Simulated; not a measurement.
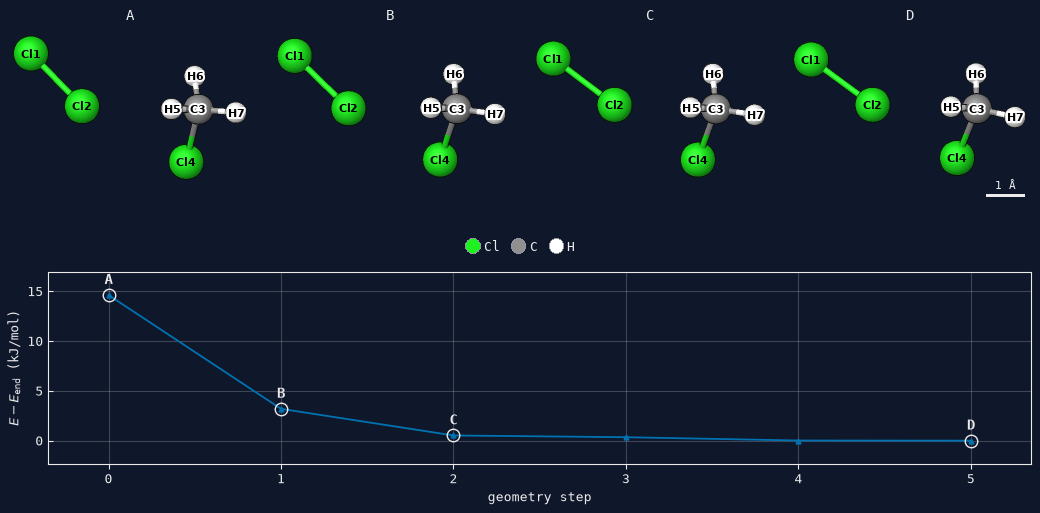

Frames of a relaxation of CH$_{3}$Cl$_{3}$ (coarse preliminary run), marked on the history of the run. A ball-and-stick model, seen at a tilt.

Level of theory: RKS PBE-D4/def2-SVP. Settings: force threshold 0.03 eV/Å; at most 250 steps.

Describe the path.

The largest move after the best rigid fit is that of Cl2, 0.30 Å. Largest moves by element: Cl 0.30 Å, H 0.14 Å, C 0.05 Å. Among the contacts that change: Cl2–Cl4 3.305 → 2.791 Å, Cl1–Cl2 2.016 → 2.106 Å, C3–H5 1.085 → 1.104 Å, C3–Cl4 1.778 → 1.796 Å. Over 5 geometry steps the energy falls by 14.6 kJ/mol. Largest force component: 0.94 eV/Å at the start, 0.012 eV/Å at the end. The run took 4.8 s on 4 threads of Arm Neoverse V1, with other jobs on the host. From step 0 to 1: Cl2 moves most (0.19 Å), energy −11.4 kJ/mol. From step 1 to 2: Cl2 moves most (0.19 Å), energy −2.67 kJ/mol. From step 2 to 5: H6 moves most (0.09 Å), energy −0.52 kJ/mol.

```
step  E − E(0), kJ/mol  largest force component, eV/Å
   0              0.00                         0.9434
   1            -11.43                         0.4551
   2            -14.10                         0.1684
   3            -14.28                         0.1254
   4            -14.61                         0.0584
   5            -14.63                         0.0124
```

Limits of the set-up: the start holds two separate molecules, 3.3 Å apart at their closest, whose relative position is a soft coordinate.
